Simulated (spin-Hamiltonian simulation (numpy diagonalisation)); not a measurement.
# Which parameter changed? EPR of Nb⁴⁺

Both are simulated powder spectra of Nb⁴⁺ at 9.5 GHz, from spin Hamiltonians that differ in one respect. Spectrum 1 has spin S = 1/2; g = 1.9104, 1.9433 and 1.8879 along x, y and z; A⊥(⁹³Nb) = −240 MHz and A∥(⁹³Nb) = −761 MHz.

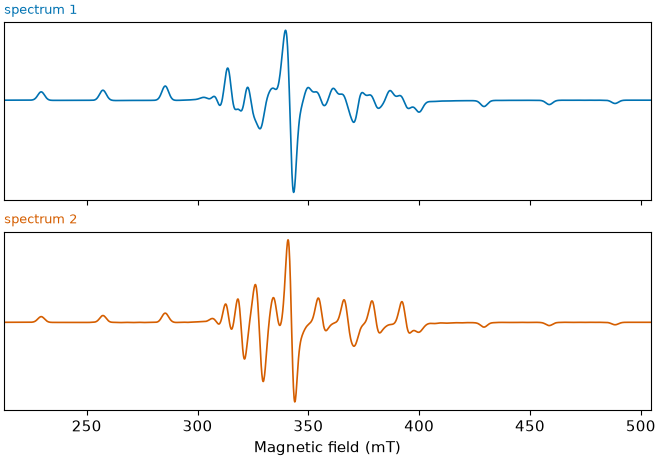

**Which parameter differs in spectrum 2?**

g along y went from 1.9433 to 1.9133. For crystallites with that axis along the field, this moves the resonance from 349.3 to 354.8 mT (hyperfine splitting left out). Signals of the other axes stay where they were.
